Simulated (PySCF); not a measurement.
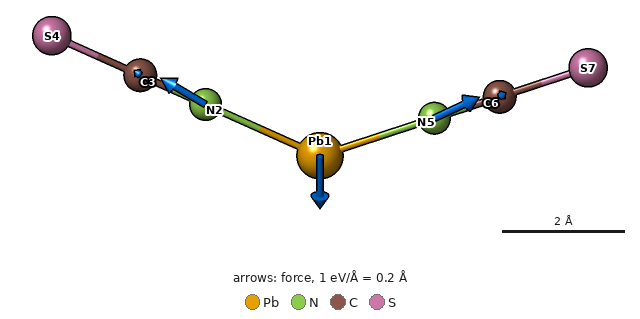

Starting geometry of PbC₂N₂S₂ (charge +2) with the computed forces as blue arrows. A ball-and-stick model, seen at a tilt.

All numbers below come from RKS PBE0, Pb def2-SVP with ECP60, N def2-SVP, C def2-SVP, S def2-SVP; non-relativistic Hamiltonian with scalar-relativistic core potentials; density fitting (PySCF). Set-up: symmetry kept (C2v).

**What follows when this structure is relaxed?**

It isn't relaxed: the largest force vector, on Pb1, is 5.19 eV/Å. The final displacements have little in common with the starting forces (cosine between the two patterns −0.06). The largest moves after the best rigid fit, 2.09 Å, are those of S4 and S7. Largest moves by element: S 2.09 Å, Pb 1.64 Å, C 1.53 Å, N 1.22 Å. Some distances before and after: N2–N5 3.803 → 1.399 Å, Pb1–N2 2.083 → 2.378 Å, C3–S4 1.610 → 1.524 Å, N2–C3 1.190 → 1.264 Å. New bonds form: N2–N5 (3.80 → 1.40 Å). Bond angles that change, for instance: N2–Pb1–N5 131.8° → 34.2°, Pb1–N5–C6 180.0° → 158.7°, N5–C6–S7 180.0° → 176.1°. After 30 geometry steps the energy has fallen by 294.2 kJ/mol. The largest force component goes from 5.2 to 0.019 eV/Å.

The PySCF run behind this (7 atoms in its input) took 3.6 min (wall time) on 2 threads of Arm Neoverse V1. The host was shared with other jobs, which can slow a run.
